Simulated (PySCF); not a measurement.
C$_{5}$H$_{14}$Si (SiEtMe3)

```xyz
20

Si   -0.1586   -0.2308   -0.4061
C    -0.1153   -0.2288    1.4855
C     0.6185    0.9504    2.1174
H     0.3411   -1.1811    1.8110
H    -1.1594   -0.2659    1.8454
H     0.6055    0.9058    3.2183
H     1.6756    0.9841    1.8080
H     0.1678    1.9130    1.8269
C     1.6016   -0.2637   -1.0793
H     2.1488    0.6554   -0.8163
H     1.6050   -0.3500   -2.1776
H     2.1654   -1.1189   -0.6731
C    -1.0351    1.3188   -1.0260
H    -1.1072    1.3177   -2.1252
H    -0.4969    2.2323   -0.7274
H    -2.0584    1.3840   -0.6232
C    -1.0878   -1.7598   -0.9961
H    -2.1170   -1.7792   -0.6038
H    -0.5837   -2.6812   -0.6632
H    -1.1473   -1.7881   -2.0958
```

Geometry: PBE0-D3(BJ)/def2-SVP.

These are results of PySCF 2.14.0, CAM-B3LYP/def2-SVPD, SCF density, gas phase, not measurements.

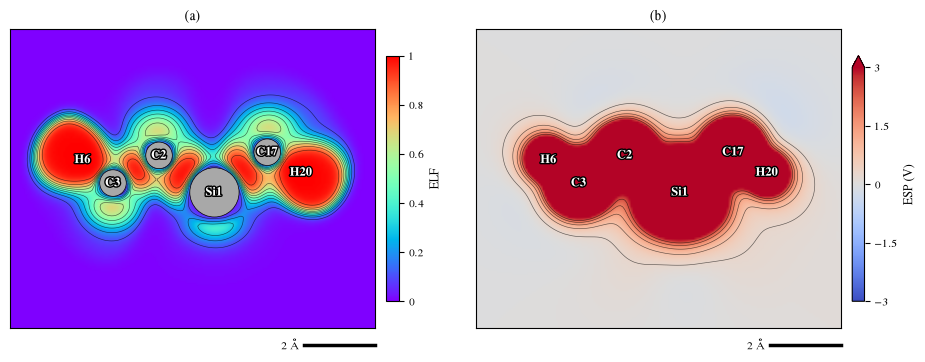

Figure 1. (a) electron localisation function; (b) molecular electrostatic potential on the plane of atoms Si1, C17 and H20. Grey discs cover the atomic cores in the ELF map.

> Describe what can be read from this map.

Atoms in the plane: Si, C and H.
C–C (1.53 Å): the ELF peaks at about 0.95 between the atoms, as expected for a covalent bond.
C–Si (1.88 Å): the ELF peaks at about 0.95 between the atoms (a covalent bond).
C–H (1.10 Å): the ELF climbs to about 1 towards the hydrogen, as it does in any bond to H; a covalent bond by its length.
The potential has no marked negative region in this plane.

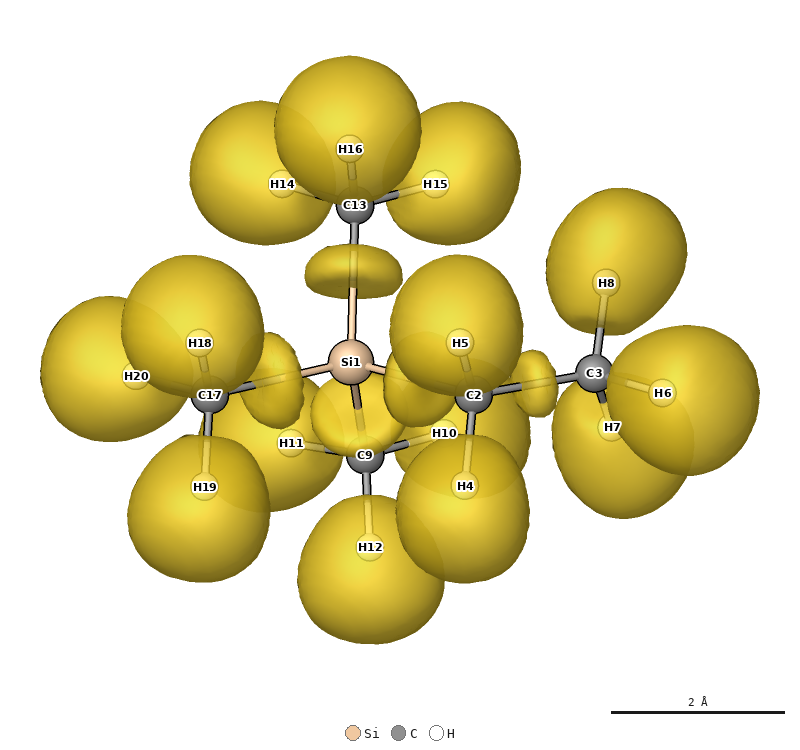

Figure 2. Isosurface of the electron localisation function at 0.85 (yellow), seen at a tilt. Only the valence region is drawn (cores and ρ < 0.01 e/Å³ removed).

> Identify the bonds, lone pairs and shells in this picture.

The ELF exceeds this value in one region between bonded C–C atoms (shared pairs), four regions between bonded C–Si atoms (shared pairs) and 14 regions around hydrogen nuclei.

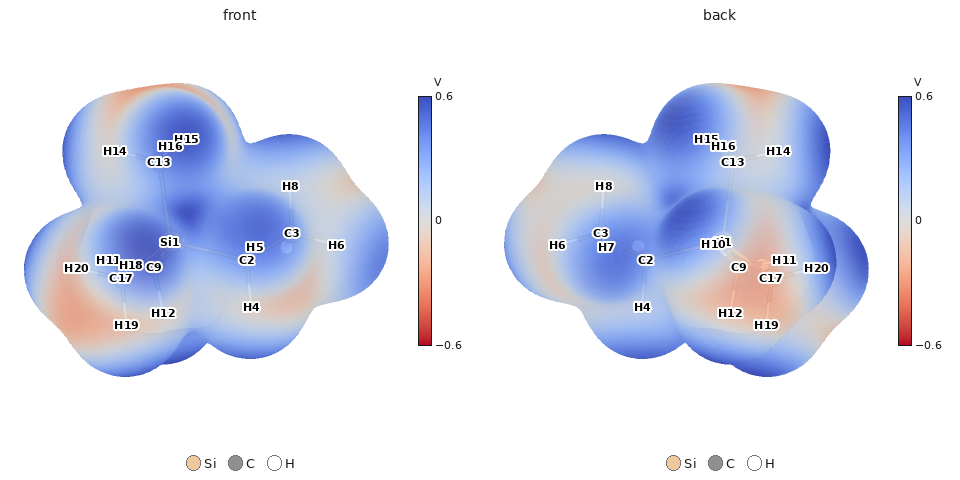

Figure 3. The molecular electrostatic potential painted on the density surface at 0.002 e/bohr³, seen from the front and from behind; the colour scale runs from red (negative) to blue (positive).

> Describe the electrostatic potential map.

The most negative region (about −0.2 V) lies over C9, C13 and C17, the most positive (about +0.6 V, or +14 kcal/mol for a unit charge) over the H and Si atoms.

> How polar is the molecule by this calculation?

Its dipole moment is 0.08 D.

Time and hardware: the TDDFT CAM-B3LYP/def2-SVPD run behind this (20 atoms in its input) took 2.7 min (wall time) on one thread of Intel Xeon at 2.5 GHz, with a peak memory of 1.1 GiB. The host was shared with other jobs, which can slow a run.
